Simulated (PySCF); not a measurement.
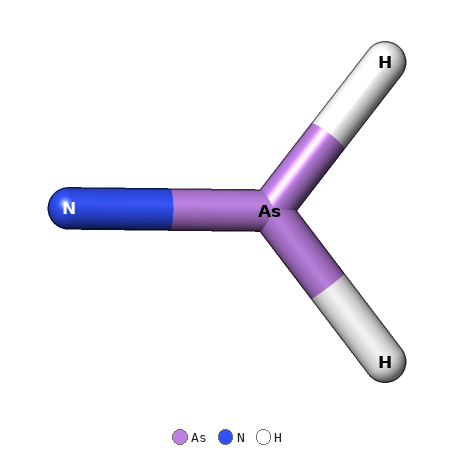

Computed geometry: PBE0/def2-TZVP optimisation. Level of theory: RKS-based PBE0, As def2-TZVP, N def2-TZVP, H def2-TZVP; non-relativistic; density fitting (PySCF 2.14.0).

Estimate the mean static polarisability.

36.2 bohr³.

Estimate the dipole moment.

4.12 D.

What is the HOMO energy (Kohn–Sham orbital)?

−6.90 eV.

Give the LUMO energy (Kohn–Sham orbital) at this level.

−2.62 eV.

The PySCF run behind this (4 atoms in its input) took 14 s (wall time) on 4 threads (processor not recorded).
